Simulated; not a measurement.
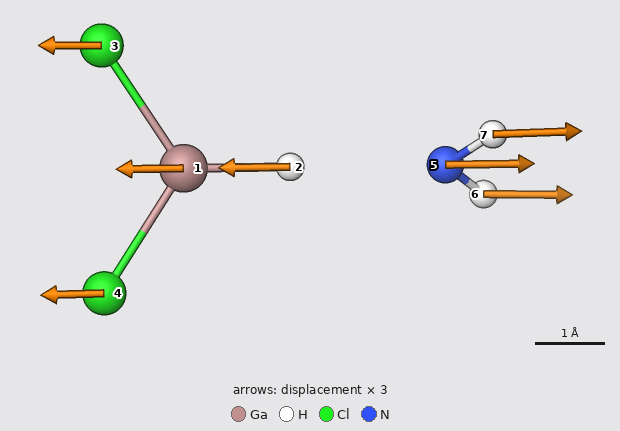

This is a relaxation of GaNH3Cl2 (multiplicity 2). The starting structure is drawn; orange arrows show the displacements, magnified 3 times. The two geometries are superimposed by the best rigid fit.

Style: ball-and-stick. Shown face on.

The run was meant to prepare an end point of a later path (reaction) calculation, from a guessed geometry; whether the relaxed structure still is that end point isn't judged here.

All numbers below come from UHF/def2-SVP.

The input:
```yaml
crystal:
  periodic: [false, false, false]
  atoms:
    - { symbol: Ga, position_ang: [0.0, 0.0, -0.255501] }
    - { symbol: H, position_ang: [0.0, 0.0, 1.308126] }
    - { symbol: Cl, position_ang: [1.805412, 0.010262, -1.436537] }
    - { symbol: Cl, position_ang: [-1.805412, -0.010262, -1.436537] }
    - { symbol: "N", position_ang: [0.0, 0.0, 3.582505] }
    - { symbol: H, position_ang: [-0.44832, -0.659168, 4.208972] }
    - { symbol: H, position_ang: [0.44832, 0.659168, 4.208972] }
magnetization:
  spin_polarized: true
  initial_magnetization: 1
basis:
  gaussian: { orbitals: def2-SVP }
hamiltonian:
  xc: hf
relax:
  f_tol: 0.03
  max_steps: 50
```

Run as
```bash
dft run input.yaml --threads 2 --pin off --max-ram 3072MiB --backend cpu --events-out ev --progress --plain --runs-dir out
```

Question: Describe the change and its energy.

Answer: After 4 geometry steps the energy has fallen by 0.109 eV. Largest force component: 0.64 eV/Å at the start, 0.029 eV/Å at the end. The largest moves after the best rigid fit, 0.44 Å, are those of N5, H6 and H7. Largest moves by element: N 0.44 Å, H 0.44 Å, Ga 0.33 Å, Cl 0.32 Å. Near-neighbour distances that change, for instance: Ga1–H2 1.564 → 1.543 Å, Ga1–Cl3 2.157 → 2.151 Å. The run took 9.7 s on 2 threads of Intel(R) Xeon(R) Platinum 8488C (Sapphire Rapids), on a shared host, peak memory 0.31 GiB.

Limits of the set-up: the start holds two separate molecules, 2.3 Å apart at their closest, whose relative position is a soft coordinate and is computed without a dispersion correction; Hartree-Fock leaves out electron correlation.
